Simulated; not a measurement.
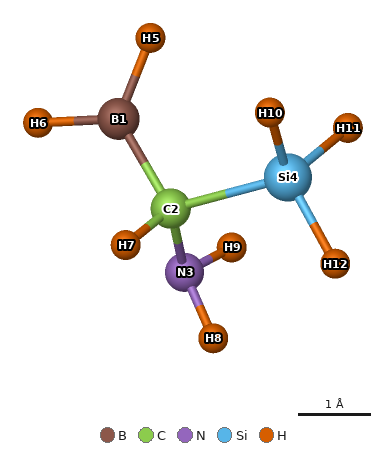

CH8BNSi, before the relaxation. A ball-and-stick model, seen at a tilt.

The run was meant to prepare an end point of a later path (torsion) calculation, from a guessed geometry; whether the relaxed structure still is that end point isn't judged here.

Method: RKS B3LYP/def2-SVP.

Input
```yaml
crystal:
  periodic: [false, false, false]
  atoms:
    - { symbol: B, position_ang: [-0.9641, 1.2831, -0.2032] }
    - { symbol: C, position_ang: [0.1285, 0.3947, 0.3881] }
    - { symbol: "N", position_ang: [-0.4224, -0.354, 1.5141] }
    - { symbol: Si, position_ang: [0.8873, -0.7437, -0.9386] }
    - { symbol: H, position_ang: [-1.3618, 1.2154, -1.3568] }
    - { symbol: H, position_ang: [-1.5257, 2.1574, 0.4696] }
    - { symbol: H, position_ang: [0.9852, 1.0569, 0.738] }
    - { symbol: H, position_ang: [0.4399, -0.8597, 1.9653] }
    - { symbol: H, position_ang: [-1.0772, -1.0494, 1.2343] }
    - { symbol: H, position_ang: [1.3552, 0.0417, -2.0248] }
    - { symbol: H, position_ang: [-0.2724, -1.6261, -1.4095] }
    - { symbol: H, position_ang: [1.9046, -1.5715, -0.3424] }
basis:
  gaussian: { orbitals: def2-SVP }
hamiltonian:
  xc: b3lyp
relax:
  f_tol: 0.015
  max_steps: 40
```

Run as
```bash
dft run input.yaml --threads 2 --pin off --max-ram 3072MiB --backend cpu --events-out ev --progress --plain --runs-dir out
```

> What does the optimiser find from here?

H6 moves most after the best rigid fit: 1.52 Å. By element the largest moves are H 1.52 Å, N 0.32 Å, Si 0.19 Å, C 0.15 Å, B 0.09 Å. Some distances before and after: N3–H8 1.097 → 1.019 Å, Si4–H10 1.420 → 1.492 Å, C2–Si4 1.906 → 1.970 Å, Si4–H12 1.441 → 1.494 Å. Among the angles between lasting bonds that change: B1–C2–Si4 111.3° → 96.5°, B1–C2–N3 109.1° → 120.3°, C2–N3–H8 104.9° → 114.3°. Among other motions, groups turn about B1–C2 by about 85°, C2–N3 by about 25°. Over 17 accepted moves (18 points after the start) the energy falls by 18.1 kcal/mol. Largest force component: 3.1 eV/Å at the start, 0.012 eV/Å at the end. The line search rejected the trial step at point 16 of the run, counted from 0.

Step by step:

```json
{"step": "0", "E − E(0), kcal/mol": "0.00", "largest force component, eV/Å": "3.1375", "note": ""}
{"step": "1", "E − E(0), kcal/mol": "-8.59", "largest force component, eV/Å": "0.9944", "note": ""}
{"step": "2", "E − E(0), kcal/mol": "-9.63", "largest force component, eV/Å": "0.5584", "note": ""}
{"step": "3", "E − E(0), kcal/mol": "-12.05", "largest force component, eV/Å": "0.3609", "note": ""}
{"step": "4", "E − E(0), kcal/mol": "-13.19", "largest force component, eV/Å": "0.5789", "note": ""}
{"step": "5", "E − E(0), kcal/mol": "-14.76", "largest force component, eV/Å": "0.2589", "note": ""}
{"step": "6", "E − E(0), kcal/mol": "-15.64", "largest force component, eV/Å": "0.2444", "note": ""}
{"step": "7", "E − E(0), kcal/mol": "-16.34", "largest force component, eV/Å": "0.2316", "note": ""}
{"step": "8", "E − E(0), kcal/mol": "-16.55", "largest force component, eV/Å": "0.5479", "note": ""}
{"step": "9", "E − E(0), kcal/mol": "-17.22", "largest force component, eV/Å": "0.4841", "note": ""}
{"step": "10", "E − E(0), kcal/mol": "-17.74", "largest force component, eV/Å": "0.2621", "note": ""}
{"step": "11", "E − E(0), kcal/mol": "-17.96", "largest force component, eV/Å": "0.2092", "note": ""}
{"step": "12", "E − E(0), kcal/mol": "-17.98", "largest force component, eV/Å": "0.1408", "note": ""}
{"step": "13", "E − E(0), kcal/mol": "-18.03", "largest force component, eV/Å": "0.1265", "note": ""}
{"step": "14", "E − E(0), kcal/mol": "-18.04", "largest force component, eV/Å": "0.0626", "note": ""}
{"step": "15", "E − E(0), kcal/mol": "-18.05", "largest force component, eV/Å": "0.0293", "note": ""}
{"step": "16", "E − E(0), kcal/mol": "-18.05", "largest force component, eV/Å": "0.0347", "note": "rejected"}
{"step": "17", "E − E(0), kcal/mol": "-18.06", "largest force component, eV/Å": "0.0181", "note": ""}
{"step": "18", "E − E(0), kcal/mol": "-18.06", "largest force component, eV/Å": "0.0122", "note": ""}
```

The structure at the end:

```xyz
12

B    -0.9476    1.2176   -0.2602
C     0.1573    0.4913    0.5037
N    -0.1597   -0.2802    1.6882
Si    0.7069   -0.6937   -0.9704
H    -0.6573    2.0563   -1.0785
H    -2.1045    0.8842   -0.1344
H     1.0663    1.1048    0.6453
H     0.4924   -1.0385    1.8816
H    -1.1053   -0.6566    1.6665
H     1.3410   -0.0042   -2.1310
H    -0.4284   -1.5408   -1.4386
H     1.7160   -1.5953   -0.3382
```

After the run, drawn alike:

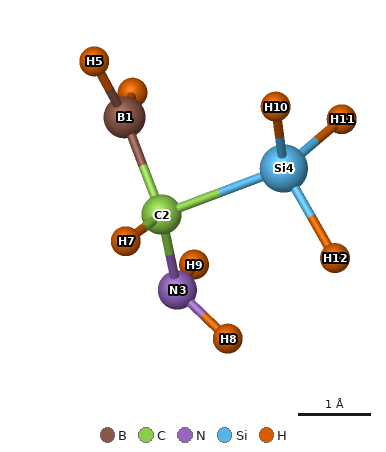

The B3LYP/def2-SVP relaxation behind this (12 atoms in its input) took 51 s on 2 threads of Arm Neoverse V1, with a peak memory of 0.2 GiB. The host was shared with other jobs. The program was a development build.
